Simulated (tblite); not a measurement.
Geometry relaxation of C$_{4}$H$_{13}$ClOSi$_{2}$ (part 1 of 4)

C$_{4}$H$_{13}$ClOSi$_{2}$, computed with GFN2-xTB geometry optimisation, gas phase (tblite 0.8.0).

It belongs to a series of runs on one base structure; here: H on Si replaced by OC2H5.

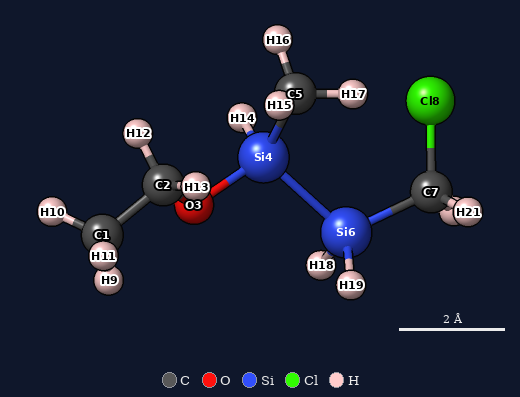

Figure 1. The starting structure (ball-and-stick view, seen at a tilt; atoms are numbered from 1 in the order of the input).

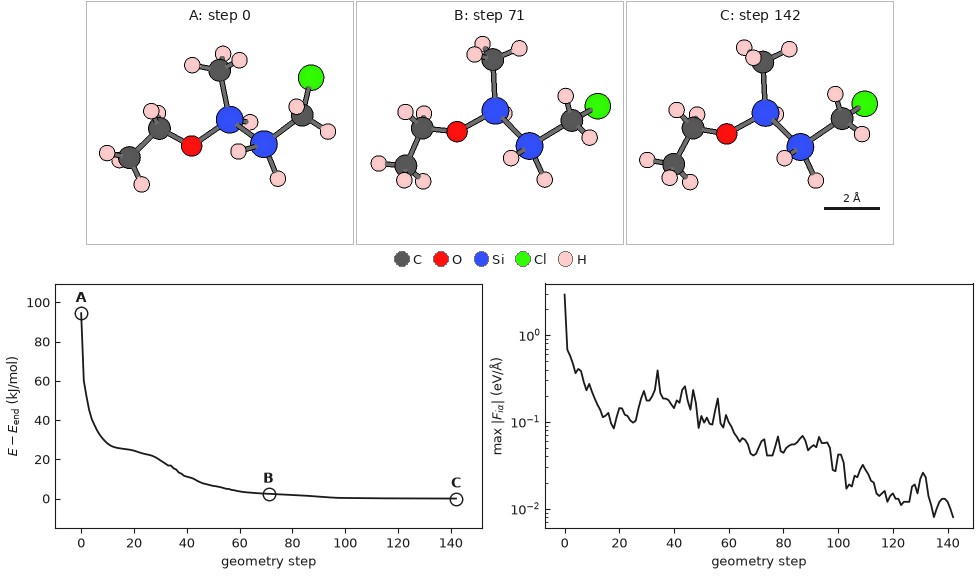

Figure 2. Frames of the relaxation (ball-and-stick view, seen at a tilt) above the curves, on which the letters mark them (steps are counted from 0).

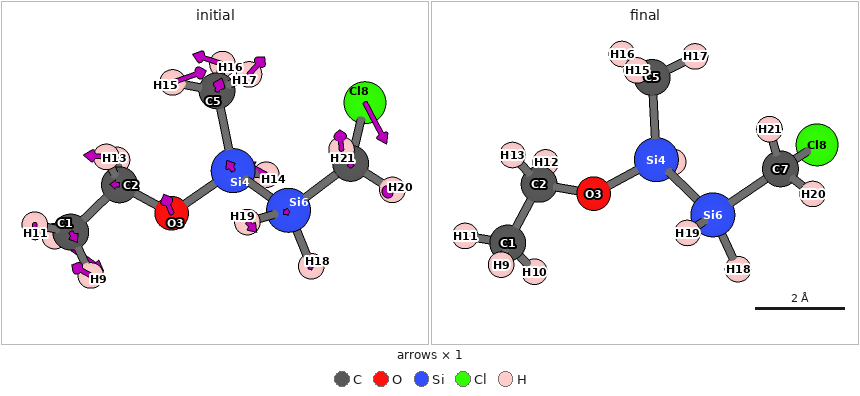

Figure 3. Before (left) and after (right) the relaxation, at one scale (ball-and-stick view, seen at a tilt). The pink arrows give the displacements, at true length. After 142 geometry steps the energy has fallen by 94.5 kJ/mol. Largest force component: 2.9 eV/Å at the start, 0.008 eV/Å at the end. The atom that moves furthest after the best rigid fit is H10 (1.41 Å). By element the largest moves are H 1.41 Å, Cl 1.19 Å, O 0.68 Å, C 0.41 Å, Si 0.32 Å. Distances before and after: Si6–C7 1.840 → 1.918 Å, O3–Si4 1.700 → 1.627 Å, Si4–Si6 2.236 → 2.302 Å, C2–O3 1.348 → 1.401 Å. Among the angles that change: Si4–Si6–H19 106.0° → 119.1°, C2–O3–Si4 117.0° → 129.8°, Si4–Si6–H18 105.8° → 114.9°. (Atoms are counted from 1 in the order of the input.)

The input and output of the run follow.

Input:
```
{"job": {"kind": "relax", "xc": "GFN2-xTB", "basis": "xTB"}, "charge": 0, "multiplicity": 1}
C      3.455400     0.837100     0.120100
C      2.222000    -0.075300     0.255200
O      1.236200     0.458400    -0.492800
Si    -0.249200    -0.368600    -0.516100
C     -0.361500    -1.746000     0.740500
Si    -1.861000     1.157400    -0.246500
C     -3.526200     0.437400     0.060800
Cl    -3.648700    -1.290000    -0.218300
H      3.119800     1.788800    -0.346900
H      4.207100     0.413500    -0.555800
H      3.876900     1.098600     1.094800
H      2.551800    -1.044300    -0.185500
H      2.031900    -0.161400     1.353700
H     -0.406200    -0.969900    -1.850000
H      0.354000    -1.658600     1.562100
H     -0.211300    -2.745900     0.264200
H     -1.377700    -1.725000     1.178800
H     -1.883200     1.942100    -1.490300
H     -1.428800     2.017000     0.902200
H     -4.291900     0.931100    -0.589200
H     -3.818400     0.720700     1.113300
```

The first line tells a small driver script what to run in tblite; the rest is the geometry in Å.

Launch command:
```bash
OMP_NUM_THREADS=1 python <driver script> task.json out
```

The program's output:
```
step      E/eV     max force
  0    -741.82667    2.983
  1    -742.18359    0.993
  2    -742.26515    0.710
  3    -742.33701    0.508
  4    -742.38574    0.466
  5    -742.41689    0.435
  6    -742.44556    0.421
  7    -742.46876    0.309
  8    -742.48685    0.278
  9    -742.50246    0.322
 10    -742.51558    0.325
 11    -742.52526    0.226
 12    -742.53200    0.213
 13    -742.53638    0.153
 14    -742.53943    0.127
 15    -742.54179    0.118
 16    -742.54368    0.128
 17    -742.54546    0.100
 18    -742.54742    0.116
 19    -742.54987    0.125
 20    -742.55315    0.152
 21    -742.55742    0.170
 22    -742.56225    0.168
 23    -742.56674    0.153
 24    -742.57035    0.122
 25    -742.57326    0.115
 26    -742.57641    0.130
 27    -742.58089    0.182
 28    -742.58707    0.258
 29    -742.59521    0.268
 30    -742.60454    0.199
 31    -742.61383    0.186
 32    -742.62296    0.275
 33    -742.63206    0.359
 34    -742.63160    0.544
 35    -742.64667    0.222
 36    -742.65287    0.189
 37    -742.66910    0.261
 38    -742.67471    0.227
 39    -742.68644    0.171
 40    -742.69038    0.163
 41    -742.69388    0.214
 42    -742.69819    0.199
 43    -742.70452    0.238
 44    -742.71290    0.258
 45    -742.71950    0.193
 46    -742.72529    0.150
 47    -742.72873    0.259
 48    -742.73235    0.170
 49    -742.73533    0.097
 50    -742.73963    0.133
 51    -742.74112    0.108
 52    -742.74379    0.120
 53    -742.74691    0.101
 54    -742.75092    0.127
 55    -742.75495    0.167
 56    -742.75587    0.248
 57    -742.76075    0.127
 58    -742.76242    0.105
 59    -742.76617    0.128
 60    -742.76821    0.110
 61    -742.77094    0.092
 62    -742.77254    0.077
 63    -742.77383    0.073
 64    -742.77507    0.071
 65    -742.77628    0.079
 66    -742.77731    0.065
 67    -742.77825    0.068
 68    -742.77920    0.051
 69    -742.77990    0.044
 70    -742.78046    0.044
 71    -742.78110    0.051
 72    -742.78188    0.061
 73    -742.78275    0.064
 74    -742.78347    0.050
 75    -742.78403    0.049
 76    -742.78457    0.060
 77    -742.78524    0.064
 78    -742.78610    0.074
 79    -742.78699    0.061
 80    -742.78771    0.052
 81    -742.78831    0.052
 82    -742.78895    0.058
 83    -742.78971    0.067
 84    -742.79054    0.058
 85    -742.79131    0.061
 86    -742.79208    0.075
 87    -742.79315    0.074
 88    -742.79450    0.085
 89    -742.79583    0.062
 90    -742.79684    0.064
 91    -742.79770    0.064
 92    -742.79857    0.070
 93    -742.79956    0.080
 94    -742.80022    0.075
 95    -742.80108    0.068
 96    -742.80172    0.070
 97    -742.80251    0.055
 98    -742.80291    0.036
 99    -742.80315    0.031
100    -742.80330    0.042
101    -742.80346    0.042
102    -742.80364    0.035
103    -742.80378    0.021
104    -742.80387    0.020
105    -742.80395    0.022
106    -742.80406    0.027
107    -742.80421    0.025
108    -742.80441    0.031
109    -742.80460    0.035
110    -742.80475    0.030
111    -742.80485    0.028
112    -742.80496    0.027
113    -742.80506    0.025
114    -742.80515    0.022
115    -742.80520    0.020
116    -742.80524    0.020
117    -742.80529    0.017
118    -742.80533    0.014
119    -742.80537    0.015
120    -742.80540    0.015
121    -742.80544    0.017
122    -742.80548    0.020
123    -742.80551    0.013
124    -742.80554    0.013
125    -742.80557    0.013
126    -742.80560    0.018
127    -742.80565    0.023
128    -742.80571    0.021
129    -742.80578    0.017
130    -742.80585    0.022
131    -742.80593    0.026
132    -742.80600    0.024
133    -742.80606    0.016
134    -742.80610    0.013
135    -742.80614    0.010
136    -742.80617    0.012
137    -742.80619    0.013
138    -742.80622    0.015
139    -742.80625    0.016
140    -742.80629    0.016
141    -742.80632    0.012
142    -742.80635    0.009
```

Trajectory as extended XYZ (Å, eV, eV/Å), 39 of the 143 frames kept, from step=0 to step=142:
```
21
Properties=species:S:1:pos:R:3:forces:R:3 step=0 energy=-741.82667
C     3.4554    0.8371    0.1201    0.0670   1.0090  -0.3360
C     2.2220   -0.0753    0.2552    2.8070  -0.4180   0.4970
O     1.2362    0.4584   -0.4928   -2.9230  -0.5490  -0.2330
Si   -0.2492   -0.3686   -0.5161    1.2770   0.4100  -0.9510
C    -0.3615   -1.7460    0.7405   -0.3360  -1.1590   0.4590
Si   -1.8610    1.1574   -0.2465    1.7960   1.4660  -0.0750
C    -3.5262    0.4374    0.0608   -2.1440   1.1400   0.7540
Cl   -3.6487   -1.2900   -0.2183   -0.1490  -0.3470   0.0750
H     3.1198    1.7888   -0.3469    0.1670  -0.5220   0.2960
H     4.2071    0.4135   -0.5558   -0.1230   0.1080   0.4240
H     3.8769    1.0986    1.0948    0.1220  -0.2370  -0.3190
H     2.5518   -1.0443   -0.1855   -0.4880   0.0350   0.6580
H     2.0319   -0.1614    1.3537   -0.3860  -0.2060  -0.7960
H    -0.4062   -0.9699   -1.8500    0.2970  -0.1380  -0.0860
H     0.3540   -1.6586    1.5621   -0.1630  -0.0520  -0.1910
H    -0.2113   -2.7459    0.2642   -0.1560   0.7640   0.5200
H    -1.3777   -1.7250    1.1788    0.6430  -0.3000  -0.1390
H    -1.8832    1.9421   -1.4903   -0.2580   0.1920   0.1680
H    -1.4288    2.0170    0.9022   -0.5300   0.0310  -0.3190
H    -4.2919    0.9311   -0.5892    0.4710  -0.4660   0.4640
H    -3.8184    0.7207    1.1133    0.0100  -0.7610  -0.8700
21
Properties=species:S:1:pos:R:3:forces:R:3 step=4 energy=-742.38574
C     3.4756    0.8779    0.1060   -0.0870  -0.1170  -0.0180
C     2.3015   -0.0678    0.2463   -0.3500  -0.2520   0.0310
O     1.1745    0.4081   -0.4435    0.0740   0.1370  -0.0850
Si   -0.2294   -0.3990   -0.5590   -0.2000  -0.0420   0.0340
C    -0.3668   -1.7654    0.7472   -0.0140  -0.0370  -0.0070
Si   -1.7908    1.2149   -0.2517   -0.1980  -0.1570  -0.1070
C    -3.5547    0.4941    0.0751    0.2180  -0.1190  -0.0780
Cl   -3.6620   -1.2835   -0.2050    0.0200   0.2950   0.0400
H     3.1193    1.7928   -0.3429    0.0160   0.2460  -0.0640
H     4.2184    0.4280   -0.5324    0.3140   0.0920  -0.1570
H     3.8999    1.0891    1.0772    0.1760   0.0970   0.0730
H     2.5294   -1.0610   -0.1386    0.2220  -0.1610   0.0090
H     2.0102   -0.1783    1.2901    0.1110  -0.0150   0.2430
H    -0.3734   -0.9965   -1.8780    0.2270  -0.2690  -0.3050
H     0.3471   -1.6653    1.5557    0.0870   0.0400   0.0470
H    -0.2193   -2.7330    0.2932    0.0400  -0.2970   0.0130
H    -1.3546   -1.7578    1.1827   -0.1470  -0.1320   0.1310
H    -1.9103    1.9810   -1.4880   -0.1350   0.3110   0.0050
H    -1.4728    2.0504    0.8983   -0.1770   0.3640   0.1200
H    -4.3021    0.9216   -0.5825   -0.0510   0.1030   0.0150
H    -3.8484    0.6665    1.1040   -0.1430  -0.0850   0.0600
21
Properties=species:S:1:pos:R:3:forces:R:3 step=7 energy=-742.46876
C     3.4790    0.8814    0.0973   -0.0020  -0.0370  -0.0150
C     2.2961   -0.0839    0.2432    0.1470   0.0250   0.1110
O     1.1629    0.3949   -0.4279   -0.0890  -0.1000  -0.1830
Si   -0.2458   -0.4241   -0.5790    0.0490   0.0250  -0.0870
C    -0.3716   -1.7806    0.7497   -0.0730  -0.2060   0.0280
Si   -1.7867    1.2289   -0.2617   -0.1140   0.1610   0.0650
C    -3.5451    0.5082    0.0745   -0.2880   0.0200   0.1110
Cl   -3.6645   -1.2503   -0.1970    0.0740  -0.1560  -0.1430
H     3.1233    1.8167   -0.3452    0.1010  -0.2330   0.1100
H     4.2540    0.4509   -0.5373   -0.1360   0.1430  -0.0260
H     3.9270    1.0953    1.0700   -0.1170   0.0030  -0.1610
H     2.5462   -1.0878   -0.1179    0.0920   0.0800  -0.0810
H     2.0158   -0.1883    1.2927    0.1520   0.0230   0.2160
H    -0.3276   -1.0408   -1.9220    0.1700  -0.0650   0.1160
H     0.3521   -1.6636    1.5552   -0.0410   0.0360  -0.1030
H    -0.2180   -2.7625    0.3103    0.0310  -0.0620   0.0760
H    -1.3595   -1.7902    1.2001    0.0280  -0.0630   0.0270
H    -1.9401    2.0383   -1.4829   -0.0640   0.1180   0.1620
H    -1.5183    2.1075    0.9032   -0.1590   0.0230  -0.2250
H    -4.3106    0.9321   -0.5765    0.1430   0.1060   0.0820
H    -3.8776    0.6349    1.1056    0.0940   0.1600  -0.0820
21
Properties=species:S:1:pos:R:3:forces:R:3 step=11 energy=-742.52526
C     3.4794    0.8741    0.0914    0.0150   0.0580   0.0090
C     2.3056   -0.0928    0.2556   -0.0150  -0.0090  -0.0440
O     1.1619    0.3610   -0.4353    0.1160  -0.1040   0.1420
Si   -0.2584   -0.4413   -0.5944    0.0080  -0.0180   0.1510
C    -0.3847   -1.8120    0.7468    0.0050   0.0810  -0.0740
Si   -1.8064    1.2476   -0.2639    0.0420  -0.1860  -0.0690
C    -3.5627    0.5135    0.0831    0.1100  -0.0240  -0.0530
Cl   -3.6539   -1.2488   -0.2199   -0.0220   0.0720  -0.0820
H     3.1331    1.8061   -0.3352   -0.1740   0.1220  -0.0760
H     4.2577    0.4837   -0.5547   -0.0500  -0.1270  -0.1110
H     3.9300    1.1006    1.0498    0.0360  -0.0240   0.1470
H     2.5740   -1.0878   -0.1146    0.0220   0.0070   0.0330
H     2.0495   -0.1889    1.3207    0.0420   0.0260  -0.1320
H    -0.2635   -1.0847   -1.9295    0.0310   0.0130   0.1360
H     0.3482   -1.6566    1.5361   -0.0140   0.0050  -0.0370
H    -0.2109   -2.8017    0.3345    0.0010  -0.0140   0.0010
H    -1.3618   -1.8271    1.2182   -0.0070  -0.0460  -0.0250
H    -1.9749    2.1036   -1.4491   -0.0410   0.0410   0.0560
H    -1.5793    2.1586    0.8708   -0.0360   0.0510  -0.0160
H    -4.3048    0.9646   -0.5659   -0.0790   0.0230  -0.0220
H    -3.8870    0.6454    1.1097    0.0130   0.0520   0.0660
21
Properties=species:S:1:pos:R:3:forces:R:3 step=15 energy=-742.54179
C     3.4814    0.8834    0.0886   -0.0350  -0.0050  -0.0290
C     2.3165   -0.0960    0.2556    0.0420  -0.0120   0.0250
O     1.1689    0.3417   -0.4230   -0.0210   0.0770   0.0000
Si   -0.2553   -0.4468   -0.5802    0.0280   0.0020   0.0000
C    -0.3894   -1.8188    0.7423    0.0020  -0.0560   0.0700
Si   -1.8054    1.2358   -0.2705    0.0080   0.0880   0.0210
C    -3.5623    0.5166    0.0808   -0.0230   0.0490  -0.0140
Cl   -3.6556   -1.2390   -0.2417   -0.0480   0.0300  -0.0410
H     3.1120    1.8131   -0.3386   -0.0150  -0.0320   0.0430
H     4.2441    0.4786   -0.5730   -0.0540   0.0550   0.0070
H     3.9331    1.0975    1.0560    0.0080   0.0010  -0.1180
H     2.5896   -1.0900   -0.1102    0.0600  -0.0290   0.0160
H     2.0664   -0.1863    1.3174    0.0190  -0.0300   0.0510
H    -0.2406   -1.0945   -1.9073   -0.0070  -0.0070   0.0280
H     0.3453   -1.6533    1.5258    0.0130  -0.0140   0.0530
H    -0.2085   -2.8119    0.3400    0.0090   0.0120  -0.0410
H    -1.3636   -1.8444    1.2178   -0.0310  -0.0180  -0.0140
H    -1.9907    2.1256   -1.4292   -0.0040  -0.0300  -0.0060
H    -1.6029    2.1752    0.8530    0.0010  -0.0390  -0.0260
H    -4.3098    0.9751   -0.5618   -0.0020  -0.0030   0.0200
H    -3.8821    0.6557    1.1123    0.0490  -0.0390  -0.0490
21
Properties=species:S:1:pos:R:3:forces:R:3 step=19 energy=-742.54987
C     3.4734    0.8866    0.0801    0.0250  -0.0110   0.0050
C     2.3252   -0.1026    0.2614   -0.0480   0.0050   0.0250
O     1.1730    0.3447   -0.4092    0.0140  -0.1010   0.0640
Si   -0.2490   -0.4487   -0.5655   -0.0370   0.0120   0.0280
C    -0.3903   -1.8302    0.7532    0.0110   0.0670  -0.0470
Si   -1.8021    1.2414   -0.2736   -0.0040  -0.0530  -0.0390
C    -3.5614    0.5272    0.0719    0.0070  -0.0420  -0.0240
Cl   -3.6703   -1.2232   -0.2673   -0.0090  -0.0310  -0.0460
H     3.0901    1.8148   -0.3320   -0.0370   0.0150  -0.0040
H     4.2264    0.4887   -0.5901    0.0360   0.0390  -0.1130
H     3.9420    1.0982    1.0350    0.0600   0.0380   0.0380
H     2.6127   -1.0967   -0.1023   -0.0660   0.0590  -0.0010
H     2.0824   -0.1938    1.3262    0.0160  -0.0290   0.0070
H    -0.2290   -1.1032   -1.8874   -0.0130  -0.0060  -0.0070
H     0.3448   -1.6588    1.5366   -0.0630  -0.0810   0.0510
H    -0.2038   -2.8155    0.3331    0.0200   0.0230   0.0280
H    -1.3722   -1.8611    1.2147    0.0400  -0.0220   0.0100
H    -2.0011    2.1326   -1.4235    0.0220   0.0020  -0.0870
H    -1.6149    2.1801    0.8430    0.0380   0.0380   0.0860
H    -4.3176    0.9853   -0.5566   -0.0170   0.0870  -0.0160
H    -3.8673    0.6512    1.1063    0.0050  -0.0080   0.0420
```

Run time: the GFN2-xTB geometry optimisation behind this (21 atoms in its input) took 1.6 s of wall time on one thread of Intel Xeon 6975P-C, with a peak memory of 0.18 GiB. The host was shared with other jobs, which can slow a run.
